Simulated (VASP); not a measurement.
# Which face does V expose?, part 2 of 6

Which face of V is cheapest, and which holds its electrons hardest?

VASP 6.6.1; PBEsol, no spin polarisation; plane waves and PAW (V).

So far. Step 3 (The bulk reference, job self-consistent run, k-mesh …): The run ends at a pressure of -0.10 GPa.

### Step 4. Relaxing the slab, 7 atoms, face V(110)

System of this step: V(110). The cell holds 7 atoms: 7 V. Its edges and angles: a = 2.943 Å, b = 2.549 Å, c = 27.487 Å, α = 90.0°, β = 90.0°, γ = 54.7°. It derives from V. 7 layers of bcc V, cut at this functional's lattice. Vacuum lies along c.

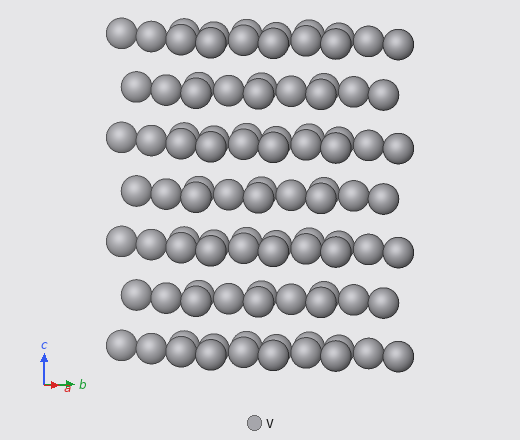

The cell of this step (vanadium grey). 3×3×1 cells are drawn. Some periodic images of atoms are drawn too.

All atoms relax at the fixed cell.

Input file INCAR:

```
SYSTEM = V
PREC = Normal
ENCUT = 320
EDIFF = 1E-05
NELM = 120
ISMEAR = 1
SIGMA = 0.15
LREAL = .FALSE.
ALGO = Fast
GGA = PS
NBANDS = 24
LASPH = .TRUE.
LORBIT = 11
LWAVE = .FALSE.
LCHARG = .FALSE.
KPAR = 4
IBRION = 2
NSW = 40
ISIF = 2
EDIFFG = -0.03
POTIM = 0.4
MAXMIX = 40
```

Input file POSCAR:

```
V
1.0
    2.9431527152      0.0000000000      0.0000000000
    1.4715763576      2.0811232430      0.0000000000
    0.0000000000      0.0000000000     27.4867394579
V
7
Direct
    0.0000000000      0.0000000000      0.2728588500
    0.5000000000      0.0000000000      0.3485725600
    0.0000000000      0.0000000000      0.4242862800
    0.5000000000      0.0000000000      0.5000000000
    0.0000000000      0.0000000000      0.5757137200
    0.5000000000      0.0000000000      0.6514274400
    0.0000000000      0.0000000000      0.7271411500
```

Input file KPOINTS:

```
Automatic mesh
0
Gamma
14 14 1
0 0 0
```

PAW data sets: V (PBE family, release 64).

Run with:

```console
mpirun -np 4 vasp_std
```

The program printed:

```text
[banner, memory and clock lines left out]
running    4 mpi-ranks, on    1 nodes
 distrk:  each k-point on    1 cores,    4 groups
 distr:  one band on    1 cores,    1 groups

 POSCAR found type information on POSCAR V
 POSCAR found :  1 types and       7 ions
 [... a notice as in an earlier step ...]

 LDA part: xc-table for (Slater+PW92), standard interpolation
 POSCAR, INCAR and KPOINTS ok, starting setup
 FFT: planning ... GRIDC
 FFT: planning ... GRID_SOFT
 FFT: planning ... GRID
 WAVECAR not read
 entering main loop
       N       E                     dE             d eps       ncg     rms          rms(c)
DAV:   1     0.214868999269E+03    0.21487E+03   -0.89921E+03  2736   0.999E+02
DAV:   2    -0.382901539908E+02   -0.25316E+03   -0.24242E+03  2768   0.290E+02
DAV:   3    -0.762279799893E+02   -0.37938E+02   -0.35346E+02  4456   0.132E+02
DAV:   4    -0.787123320518E+02   -0.24844E+01   -0.24002E+01  4152   0.495E+01
DAV:   5    -0.788183961167E+02   -0.10606E+00   -0.10482E+00  4592   0.696E+00    0.347E+01
RMM:   6    -0.120552346289E+03   -0.41734E+02   -0.64941E+01  4230   0.193E+02    0.395E+01
RMM:   7    -0.830422387496E+02    0.37510E+02   -0.69789E+01  2951   0.109E+02    0.222E+01
RMM:   8    -0.736163253330E+02    0.94259E+01   -0.89179E+01  2897   0.115E+02    0.205E+01
RMM:   9    -0.729629980110E+02    0.65333E+00   -0.35122E+01  3013   0.544E+01    0.184E+01
RMM:  10    -0.692148439190E+02    0.37482E+01   -0.32274E+01  3617   0.473E+01    0.107E+01
RMM:  11    -0.701724947396E+02   -0.95765E+00   -0.18913E+01  4133   0.155E+01    0.132E+01
RMM:  12    -0.691146670140E+02    0.10578E+01   -0.57421E+00  3337   0.123E+01    0.130E+01
RMM:  13    -0.664873791473E+02    0.26273E+01   -0.32350E+00  3227   0.122E+01    0.979E+00
RMM:  14    -0.654421906032E+02    0.10452E+01   -0.29582E+00  3787   0.711E+00    0.581E+00
RMM:  15    -0.651430661991E+02    0.29912E+00   -0.15751E+00  3421   0.746E+00    0.298E+00
RMM:  16    -0.651550733273E+02   -0.12007E-01   -0.84633E-01  3834   0.372E+00    0.188E+00
RMM:  17    -0.652437367392E+02   -0.88663E-01   -0.29141E-01  3837   0.216E+00    0.285E+00
RMM:  18    -0.651468962985E+02    0.96840E-01   -0.40501E-01  3385   0.491E+00    0.109E+00
RMM:  19    -0.651307450194E+02    0.16151E-01   -0.53071E-02  3447   0.123E+00    0.554E-01
RMM:  20    -0.651336646095E+02   -0.29196E-02   -0.27068E-02  3159   0.101E+00    0.575E-01
RMM:  21    -0.651346505123E+02   -0.98590E-03   -0.24982E-02  3680   0.446E-01    0.296E-01
RMM:  22    -0.651380302035E+02   -0.33797E-02   -0.19868E-02  3157   0.421E-01    0.232E-01
RMM:  23    -0.651381137791E+02   -0.83576E-04   -0.38712E-03  2954   0.393E-01    0.139E-01
RMM:  24    -0.651380557608E+02    0.58018E-04   -0.37042E-03  3561   0.312E-01    0.597E-02
RMM:  25    -0.651382496124E+02   -0.19385E-03   -0.11222E-03  3595   0.106E-01    0.107E-01
RMM:  26    -0.651381534058E+02    0.96207E-04   -0.43846E-04  2616   0.101E-01    0.705E-02
RMM:  27    -0.651381272006E+02    0.26205E-04   -0.37081E-04  2984   0.673E-02    0.291E-02
RMM:  28    -0.651381510039E+02   -0.23803E-04   -0.30248E-04  2728   0.599E-02    0.146E-02
RMM:  29    -0.651381931060E+02   -0.42102E-04   -0.16152E-04  1812   0.333E-02    0.706E-03
RMM:  30    -0.651382282539E+02   -0.35148E-04   -0.16982E-04  1766   0.401E-02    0.858E-03
RMM:  31    -0.651382540264E+02   -0.25773E-04   -0.11686E-04  1732   0.328E-02    0.111E-02
RMM:  32    -0.651382696258E+02   -0.15599E-04   -0.10825E-04  1730   0.340E-02    0.705E-03
RMM:  33    -0.651382766313E+02   -0.70054E-05   -0.69407E-05  1524   0.102E-02
   1 F= -.65138277E+02 E0= -.65139057E+02  d E =-.651383E+02
 curvature:   0.00 expect dE= 0.000E+00 dE for cont linesearch  0.000E+00
 trial: gam= 0.00000 g(F)=  0.240E-01 g(S)=  0.000E+00 ort = 0.000E+00 (trialstep = 0.100E+01)
 search vector abs. value=  0.240E-01
 bond charge predicted
       N       E                     dE             d eps       ncg     rms          rms(c)
DAV:   1    -0.651886908764E+02   -0.50421E-01   -0.14068E+00  3536   0.550E+00    0.494E-01
RMM:   2    -0.652488988991E+02   -0.60208E-01   -0.96246E-02  2936   0.297E+00    0.196E+00
RMM:   3    -0.651919060228E+02    0.56993E-01   -0.17801E-02  2775   0.157E+00    0.664E-01
RMM:   4    -0.651901568160E+02    0.17492E-02   -0.14146E-02  3163   0.865E-01    0.493E-01
RMM:   5    -0.651905746977E+02   -0.41788E-03   -0.47430E-03  3601   0.287E-01    0.508E-01
RMM:   6    -0.651910549293E+02   -0.48023E-03   -0.10169E-03  3715   0.142E-01    0.526E-01
RMM:   7    -0.651894631699E+02    0.15918E-02   -0.11422E-03  3052   0.306E-01    0.440E-01
RMM:   8    -0.651871623065E+02    0.23009E-02   -0.71009E-03  4199   0.576E-01    0.235E-01
RMM:   9    -0.651883365676E+02   -0.11743E-02   -0.13332E-02  4439   0.831E-01    0.360E-01
RMM:  10    -0.651872103272E+02    0.11262E-02   -0.29694E-03  3668   0.424E-01    0.214E-01
RMM:  11    -0.651876894740E+02   -0.47915E-03   -0.57302E-04  2943   0.253E-01    0.280E-01
RMM:  12    -0.651882182118E+02   -0.52874E-03   -0.64396E-04  3656   0.101E-01    0.318E-01
RMM:  13    -0.651873679680E+02    0.85024E-03   -0.17675E-04  2827   0.123E-01    0.260E-01
RMM:  14    -0.651872596292E+02    0.10834E-03   -0.17392E-04  2988   0.955E-02    0.245E-01
RMM:  15    -0.651868357447E+02    0.42388E-03   -0.26594E-04  3373   0.102E-01    0.199E-01
RMM:  16    -0.651865110308E+02    0.32471E-03   -0.24908E-04  3334   0.986E-02    0.151E-01
RMM:  17    -0.651862928344E+02    0.21820E-03   -0.30146E-04  3495   0.111E-01    0.997E-02
RMM:  18    -0.651862027459E+02    0.90088E-04   -0.13643E-04  3064   0.746E-02    0.645E-02
RMM:  19    -0.651861679849E+02    0.34761E-04   -0.11371E-04  2933   0.637E-02    0.411E-02
RMM:  20    -0.651861572002E+02    0.10785E-04   -0.31629E-05  1949   0.348E-02    0.290E-02
RMM:  21    -0.651861502478E+02    0.69525E-05   -0.18811E-05  1698   0.305E-02
   2 F= -.65186150E+02 E0= -.65186982E+02  d E =-.478736E-01
[... from here on, the cycles between the ionic steps are left out ...]
   3 F= -.65210842E+02 E0= -.65210478E+02  d E =-.725651E-01
   4 F= -.65211224E+02 E0= -.65210893E+02  d E =-.729469E-01
   5 F= -.65212992E+02 E0= -.65212799E+02  d E =-.176832E-02
   6 F= -.65214676E+02 E0= -.65214736E+02  d E =-.345245E-02
   7 F= -.65215333E+02 E0= -.65215391E+02  d E =-.657331E-03
   8 F= -.65217003E+02 E0= -.65217054E+02  d E =-.232738E-02
   9 F= -.65218495E+02 E0= -.65218507E+02  d E =-.381893E-02
  10 F= -.65218730E+02 E0= -.65218675E+02  d E =-.235215E-03
 trial-energy change:   -0.000235  1 .order   -0.000141   -0.001003    0.000722
 step:   3.9770(harm=  3.5261)  dis= 0.00943  next Energy=   -65.218851 (dE=-0.356E-03)
 bond charge predicted
       N       E                     dE             d eps       ncg     rms          rms(c)
DAV:   1    -0.652189085397E+02   -0.18770E-03   -0.64321E-02  2768   0.123E+00    0.870E-02
RMM:   2    -0.652188089756E+02    0.99564E-04   -0.92890E-04  2775   0.360E-01    0.141E-02
RMM:   3    -0.652188422069E+02   -0.33231E-04   -0.38154E-04  3051   0.130E-01    0.520E-03
RMM:   4    -0.652188504160E+02   -0.82090E-05   -0.89258E-05  2631   0.599E-02
  11 F= -.65218850E+02 E0= -.65218808E+02  d E =-.355457E-03
 curvature:  -3.16 expect dE=-0.588E-04 dE for cont linesearch -0.177E-05
 trial: gam= 0.12738 g(F)=  0.186E-04 g(S)=  0.000E+00 ort = 0.131E-04 (trialstep = 0.565E+01)
 search vector abs. value=  0.269E-04
 reached required accuracy - stopping structural energy minimisation
```

The job ended after 3.5 min (4 MPI ranks of AMD EPYC 7R43, shared host; peak memory 0.75 GiB).

Parts of OUTCAR (step 4):

```text
  LATTYP: Found a base centered orthorhombic cell.
 ALAT       =     2.9431527152
 B/A-ratio  =     1.4142135624
 C/A-ratio  =     9.3392161800

 Subroutine GETGRP returns: Found  8 space group operations
 (whereof  8 operations were pure point group operations)

The static configuration has the point symmetry D_2h.

 Found     57 irreducible k-points:

   k-points           NKPTS =     57   k-points in BZ     NKDIM =     57   number of bands    NBANDS=     24

   dimension x,y,z NGX =    14 NGY =   12 NGZ =  120
   dimension x,y,z NGXF=    28 NGYF=   24 NGZF=  240

   ENCUT  =  320.0 eV  23.52 Ry    4.85 a.u.   4.29  3.72 40.09*2*pi/ulx,y,z

   NELECT =      35.0000    total number of electrons

 E-fermi :   1.3222

 k-point     1 :       0.0000    0.0000    0.0000
  band No.  band energies     occupation
    ...
     10       0.3856      2.00000
     11       0.7796      2.00000
     12       0.8931      2.00040
     13       0.9236      2.00112
     14       1.1735      2.04840
     15       1.4702     -0.04745
     16       1.5036     -0.07084
     17       1.5197     -0.06860
     18       1.6714     -0.00482
     19       1.6873     -0.00309
    ...

 k-point     2 :       0.0714    0.0000    0.0000
  band No.  band energies     occupation
    ...
     10       0.3942      2.00000
     11       0.7811      2.00000
     12       0.8395      2.00005
     13       0.8839      2.00029
     14       1.1730      2.04901
     15       1.3798      0.39947
     16       1.3997      0.24115
     17       1.4943     -0.06889
     18       1.6023     -0.02393
     19       1.6617     -0.00623
    ...

  Total       -0.5593071     -1.9376479     -0.0859474      0.0000000      0.0000000      0.0000000
  in kB       -5.3226401    -18.4396053     -0.8179177      0.0000000      0.0000000      0.0000000
  external PRESSURE =      -8.1933877 kB  Pullay stress =       0.0000000 kB

  energy-cutoff  :      320.00
  volume of cell :      168.36
      direct lattice vectors                 reciprocal lattice vectors
     2.943152715  0.000000000  0.000000000     0.339771700 -0.240254873  0.000000000
     1.471576358  2.081123243  0.000000000     0.000000000  0.480509746  0.000000000
     0.000000000  0.000000000 27.486739458     0.000000000  0.000000000  0.036381179

 POSITION                                       TOTAL-FORCE (eV/Angst)
 -----------------------------------------------------------------------------------
      0.00000      0.00000      7.62116        -0.000000     -0.000000      0.005253
      1.47158      0.00000      9.58258        -0.000000      0.000000      0.010200
      0.00000      0.00000     11.66896        -0.000000      0.000000     -0.010466
      1.47158      0.00000     13.74337         0.000000      0.000000      0.000000
      0.00000      0.00000     15.81778         0.000000     -0.000000      0.010466
      2.94315      2.08112     17.90416         0.000000      0.000000     -0.010200
      2.94315      0.00000     19.86558         0.000000      0.000000     -0.005253
 -----------------------------------------------------------------------------------
    total drift:                               -0.000000      0.000000     -0.000000

  FREE ENERGIE OF THE ION-ELECTRON SYSTEM (eV)
  ---------------------------------------------------
  free  energy   TOTEN  =       -65.2188504160 eV

  energy  without entropy=      -65.2187233710  energy(sigma->0) =      -65.21880807

 total charge
# of ion       s       p       d       tot
------------------------------------------
    1        0.594   0.502   3.624   4.720
    2        0.621   0.737   3.679   5.037
    3        0.607   0.706   3.633   4.946
    4        0.611   0.694   3.655   4.961
    5        0.607   0.706   3.633   4.946
    6        0.621   0.737   3.679   5.037
    7        0.594   0.502   3.624   4.720
--------------------------------------------------
tot          4.257   4.585  25.527  34.368

[... 1 part as in an earlier step ...]

[... 7 further parts left out ...]
```

The run keeps the 8 symmetry operations of its start, so it cannot find a distortion of lower symmetry.

The steps of the relaxation:

```
step  energy less that of the first step (eV)  largest force (eV/Å)
   1                                   0.0000                0.4275
   2                                  -0.0479                0.3489
   3                                  -0.0726                0.1308
   4                                  -0.0729                0.0870
   5                                  -0.0747                0.0748
   6                                  -0.0764                0.0496
   7                                  -0.0771                0.0380
   8                                  -0.0787                0.0306
   9                                  -0.0802                0.0359
  10                                  -0.0805                0.0347
  11                                  -0.0806                0.0105
```

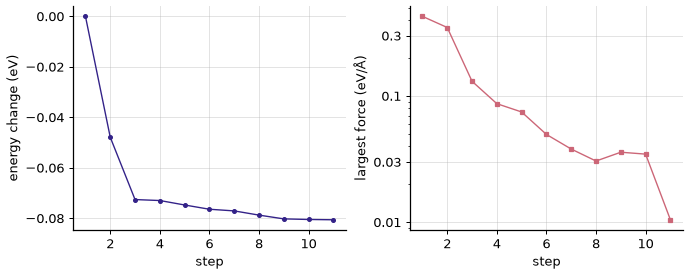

Energy and largest force along the relaxation.

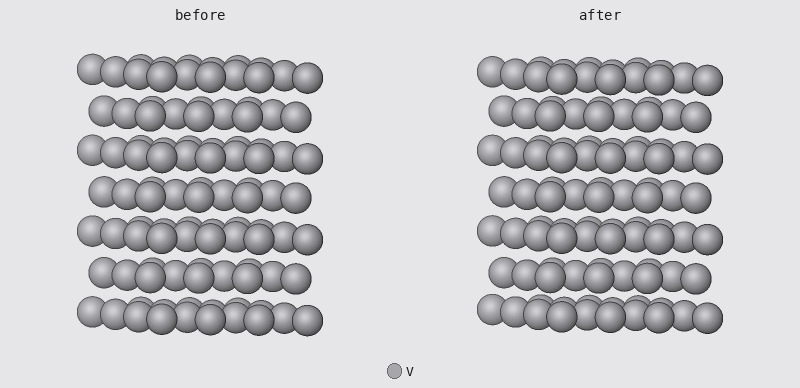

The structure before and after the relaxation, drawn at the same scale.

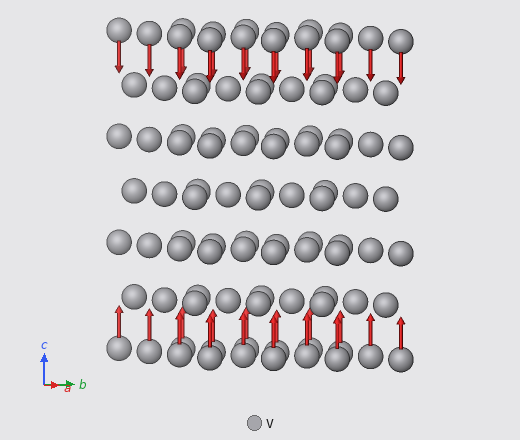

Displacements in the relaxation, exaggerated; the longest in the cell stands for 0.12 Å. 3×3×1 cells are drawn. Some periodic images of atoms are drawn too.

The atoms that moved most (Å):

| atom | dx | dy | dz | length |
| --- | --- | --- | --- | --- |
| V7 | 0.000 | 0.000 | -0.121 | 0.121 |
| V1 | 0.000 | 0.000 | 0.121 | 0.121 |
| V5 | 0.000 | 0.000 | -0.007 | 0.007 |
| V3 | 0.000 | 0.000 | 0.007 | 0.007 |

Final coordinates:

```cif
data_structure
_symmetry_space_group_name_H-M 'P 1'
_symmetry_Int_Tables_number 1
_cell_length_a 2.9432
_cell_length_b 2.5488
_cell_length_c 27.4867
_cell_angle_alpha 90.000
_cell_angle_beta 90.000
_cell_angle_gamma 54.736
_cell_volume 168.36
loop_
_atom_site_label
_atom_site_type_symbol
_atom_site_fract_x
_atom_site_fract_y
_atom_site_fract_z
_atom_site_occupancy
V1 V 0.00000 0.00000 0.27727 1
V2 V 0.50000 0.00000 0.34863 1
V3 V 0.00000 0.00000 0.42453 1
V4 V 0.50000 0.00000 0.50000 1
V5 V 0.00000 0.00000 0.57547 1
V6 V 0.50000 0.00000 0.65137 1
V7 V 0.00000 0.00000 0.72273 1
```

Numbers from this step:

```
electronic cycles   : 113
electrons           : 35
free energy (TOTEN) : -65.2189 eV
Fermi energy        : 1.322 eV
```

The run ended after 11 ionic steps, 0.081 eV below its first step, once the forces on the free atoms met EDIFFG = -0.03.

(Continued in part 3 of 6.)

[Lines on the potential files, build, host, timing and source positions are cut from VASP's logs without a mark.]

[Logs are printed without paths, hosts, clocks, repeated set-up lines and the standing remarks that a program may print on its own settings, such as how far it seeks lower states.]

[Hosts, paths, dates, database ids (printed as entryN), source tags and the programs' standing remarks are cut or masked in the printed files.]

[Runs that stopped without an error message from VASP are left out.]

[In band tables of VASP the shares of atoms and orbitals are scaled to a sum of 1 inside the atoms' spheres.]
